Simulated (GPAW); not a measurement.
# The band structure of AsP

A single layer of AsP with a hexagonal cell, 1.3 Å from its lowest to its highest nuclei, a = 3.460 Å in the plane. The bands below were taken from a PBE calculation by GPAW (a plane-wave cutoff of 450 eV). Dots are the computed points. Zero is the top of the valence band.

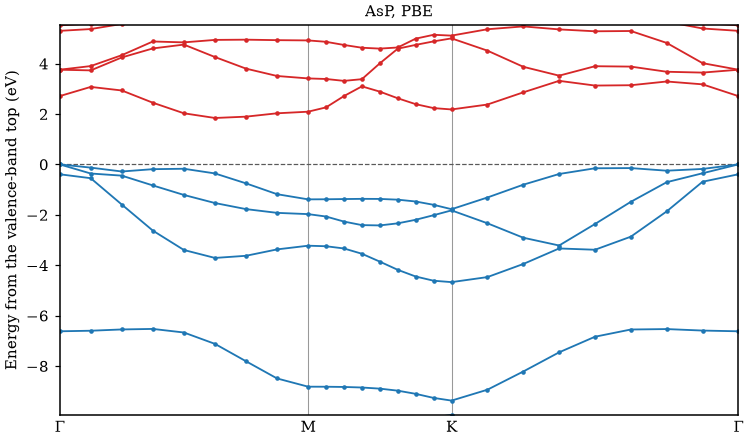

**Where on the path is the highest filled state?** At Γ.

**Where does the lowest empty state lie?** Between M and Γ (about 38 % of the way from M).

**Is the gap on this path direct, and how large is it?** Indirect, 1.84 eV; the smallest vertical gap is 2.20 eV.

PBE as a rule gives too small a gap, so the measured one is probably larger. Spin–orbit coupling isn't included.

Measured cost of this study's runs, whether or not they are used above (GPAW, PBE, AsP, 2 atoms, cutoff 450 eV), all on 4 MPI ranks of Arm Neoverse V1, shared host:

| run | k-mesh | wall time |
| --- | --- | --- |
| SCF | 12×12×1 | 6.1 s |
| bands | – | 6.9 s |

Each time is that of one step. Some steps read the files of earlier runs, which need not all be listed here.
